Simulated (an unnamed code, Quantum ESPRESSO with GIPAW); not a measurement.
# Telling kinds of oxygen apart in Li₄V₅P₃O₂₂ glass

The model of vanadophosphate glass has 34 atoms (Li₄V₅P₃O₂₂). It was melted and quenched by classical molecular dynamics and then relaxed with PBE. Before the relaxation part of P was replaced by V. Each point is one O atom, with its shielding from a GIPAW calculation (PBE, Quantum ESPRESSO) and its coupling from the field gradient by the unnamed code.

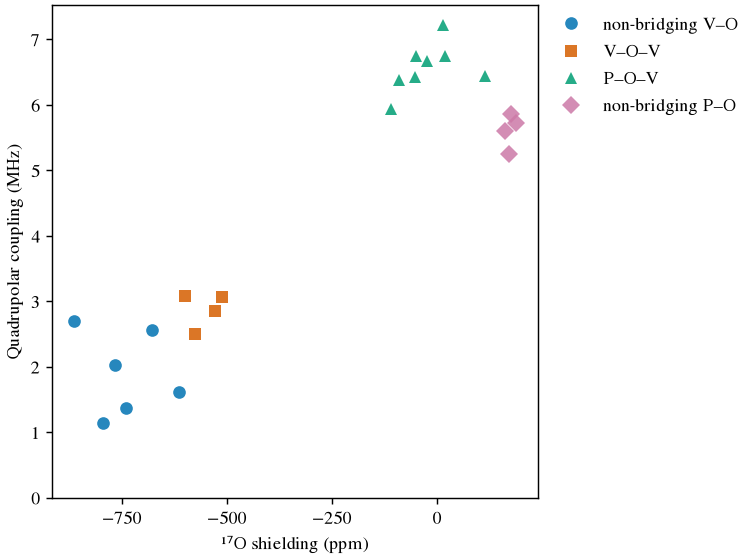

Oxygens bound to one V and not bridging average −742.0 ppm and oxygens bound to one P and not bridging 176.1 ppm. The two don't overlap on this axis. The coupling parts them too: 5.6 MHz on average for the second, 1.9 MHz for the first. Computed so, ¹⁷O couplings come out about 10 to 20 % above those measured in silica. The cell is small and was cooled many orders of magnitude faster than a real melt, so the shares of the kinds of atom aren't those of the real glass; how the kinds differ is what it shows.

Wall times in the study that this comes from, which may hold more runs than are used here (PBE, Li4V5P3O22, 34 atoms, k-mesh 2×2×2), on shared hosts:

| program | run | cutoff | hardware | wall time |
| --- | --- | --- | --- | --- |
| unnamed code | cell relaxation | 420 eV | 4 threads of AMD EPYC 7R43 (Zen 3) | 5.1 min |
| unnamed code | SCF and fields at the nuclei | 420 eV | 4 threads of AMD EPYC 7R43 (Zen 3) | 15 s |

Each time is that of one step. Some steps read the files of earlier runs, which need not all be listed here.

[This study's Quantum ESPRESSO runs used a patched development version (8.0dev).]
